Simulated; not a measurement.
The calculation's input:

```
crystal:
  lattice:
    - [7.7939736403, 0.0, 0.0]
    - [0.0, 3.2722011813, 0.0]
    - [-3.896559131, 0.0, 7.0535855086]
  atoms:
    - { symbol: Li, position: [0.0, 0.0, 0.0] }
    - { symbol: Hf, position: [0.2739548914, 0.0, 0.8222520229] }
    - { symbol: Hf, position: [0.4039920642, 0.5, 0.1677196768] }
    - { symbol: Hf, position: [0.7260451086, 0.0, 0.1777479771] }
    - { symbol: Hf, position: [0.5960079358, 0.5, 0.8322803232] }
    - { symbol: Br, position: [0.5, 0.0, 0.5] }
    - { symbol: Br, position: [0.0, 0.5, 0.5] }
basis:
  ecutwfc: 420
kpoints:
  mp_grid: { grid: [6, 10, 6] }
hamiltonian:
  xc: pbe
scf:
  occupations: { method: gaussian, width: 0.1 }
output:
  forces: true
  stress: true
  eigenvalues: true
  write_density: true
  write_potential: true
  elf: true
  volumetric_format: npy
relax:
  adjacent_minimum: "off"
  f_tol: 0.01
  max_steps: 80
  cell: { stress_tol: 0.05 }
```

Command:

```sh
dft run input.yaml --threads 1 --pin off --max-ram 2560MiB --backend cpu --events-out ev --progress --plain --runs-dir out
```

Below, planes, directions and counts refer to the conventional cell (a = 7.84 Å, b = 3.28 Å, c = 8.03 Å, α = 90.00°, β = 118.69°, γ = 90.00°).

The fields are those of the relaxed geometry.

Space group P2/m; a cell that goes back to a database of computed crystals (as listed there, or changed since), not necessarily the ambient phase; a generated structure, not necessarily the stable one; computed without spin polarisation.

The calculation used DFT PBE, scalar-relativistic, plane waves, PAW.

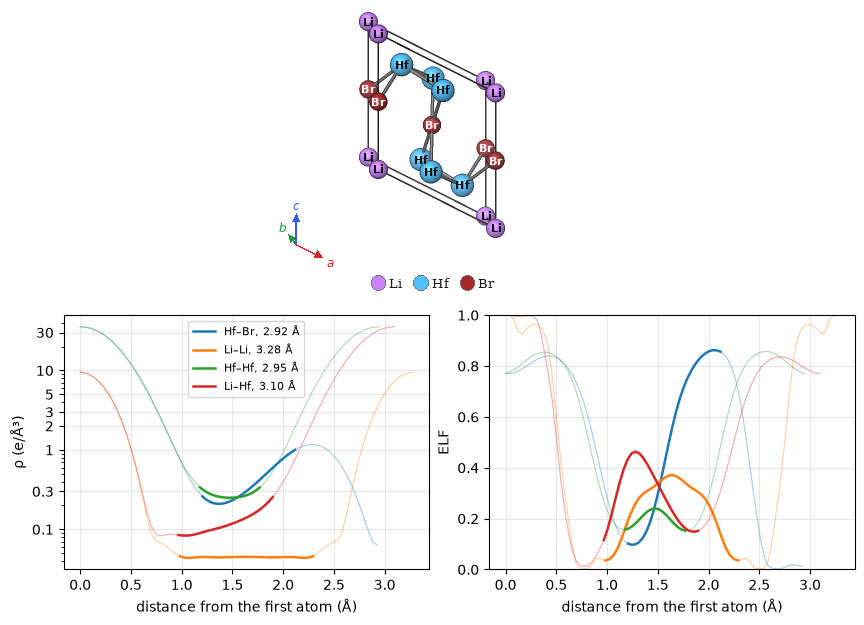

LiHf4Br2. Valence charge density (pseudo) and ELF along straight lines between neighbouring atoms. Thin, pale parts lie inside the atomic spheres. The structure is drawn too.

The density is the valence pseudo-density of a PAW calculation; it isn't the true density close to the nuclei.

> Compare the contacts.

Hf–Br (2.92 Å): ρ is about 0.22 e/Å³ halfway; the ELF is about 0.25 at the midpoint (no shared electron pair shows on this line).
Li–Li (3.28 Å): ρ at the midpoint is about 0.05 e/Å³; the ELF is about 0.35 at the midpoint.
Hf–Hf (2.95 Å): the density is about 0.25 e/Å³ at the midpoint; the ELF is about 0.25 at the midpoint; no localised pair shows between them.
Li–Hf (3.10 Å): ρ at the midpoint is about 0.12 e/Å³, with its minimum of 0.08 e/Å³ about 1.0 Å from Li; the ELF is about 0.30 at the midpoint (no localised pair shows between them).

Run time: the PBE cell relaxation behind this (7 atoms in its input) took 8.8 min of wall time on one thread of Arm Neoverse V2, with a peak memory of 1.2 GiB. The host was shared, and the program was a development build.
